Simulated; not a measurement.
## Electronic structure of NH3···N2 (SMILES N.N#N) in real space

```xyz
6

N     0.0863    0.2534   -1.0435
H    -0.1719   -0.6608   -0.6925
H    -0.6798    0.5777   -1.6209
H     0.8840    0.1238   -1.6535
N    -0.1838   -0.5715    2.1876
N     0.0652    0.2774    2.8230
```

Geometry: PBE0-D4/def2-TZVP.

The calculation used an electronic-structure code, RKS PBE0-D4/def2-TZVPPD.

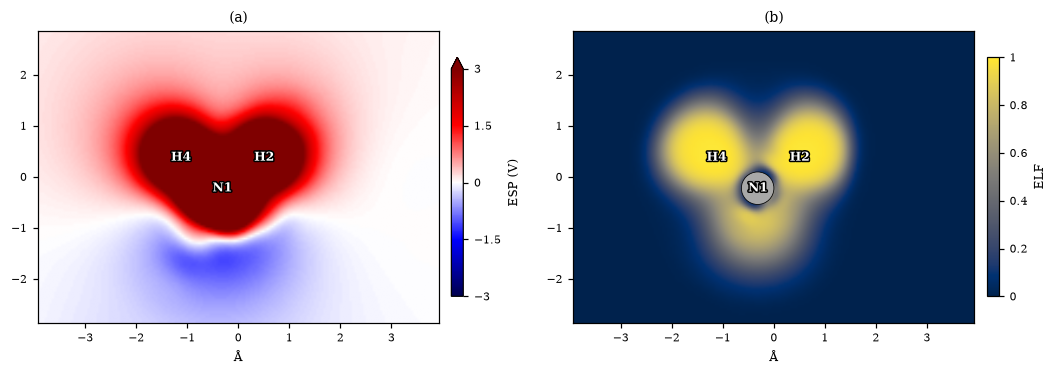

Figure 1. (a) electrostatic potential; (b) ELF on the plane of atoms H2, N1 and H4. Grey discs cover the atomic cores in the ELF map.

Question: Describe what can be read from this map.

Answer: Atoms in the plane: N and H.
N–H (1.01 Å): the ELF climbs to about 1 towards the hydrogen, as it does in any bond to H (a covalent bond by its length).
Outside the dense part of the complex the potential is most negative (−1.1 V) near N1.

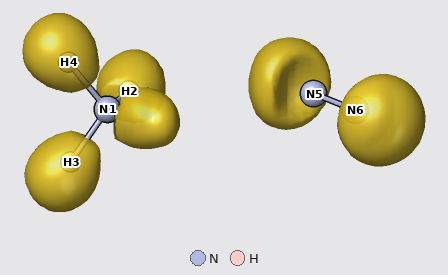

Figure 2. Isosurface of the electron localisation function at 0.9 (yellow), seen at a tilt. Only the valence region is drawn (cores and ρ < 0.01 e/Å³ removed).

Question: Where are the electrons localised?

Answer: At this value the surface marks out three regions around hydrogen nuclei and three lobes on N, pointing away from the bonds (lone pairs). Profiles from the grid: N5···H2 (2.88 Å): the ELF dips to about 0 between them (a non-bonded, intermolecular contact). N–N (1.09 Å): the ELF peaks at about 0.90 between the atoms: a multiple bond.

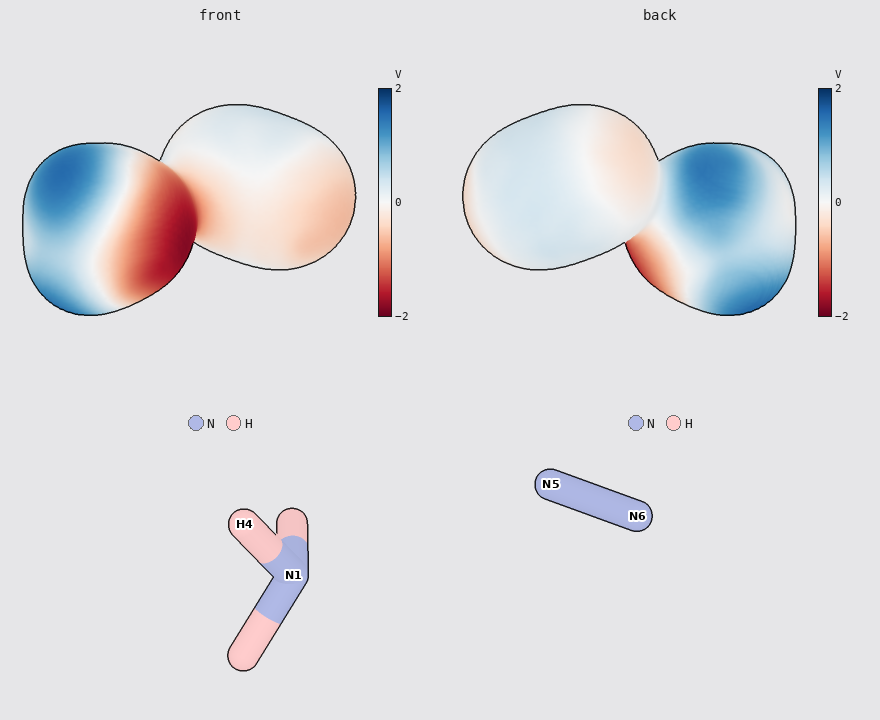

Figure 3. The molecular electrostatic potential painted on the density surface at 0.002 e/bohr³, seen from the front and from behind; the colour scale runs from red (negative) to blue (positive). The bare structure is drawn below in the same view.

Question: Where is the surface potential most negative and most positive?

Answer: The most negative region (about −1.8 V, or −42 kcal/mol for a unit charge) lies over N1, the most positive (about +1.5 V, or +35 kcal/mol for a unit charge) over H3 and H4. N1 is a likely acceptor of a hydrogen bond.

Run time: the PBE0-D4/def2-TZVPPD run behind this (6 atoms in its input) needed 2.3 s on 2 threads of Intel Xeon Platinum 8488C. Launch command: `dft run in.yaml --threads 2 --pin off --events-out ev --progress --plain --max-ram 5222MiB`. The host was shared, so the time is rough. The program was a development build.
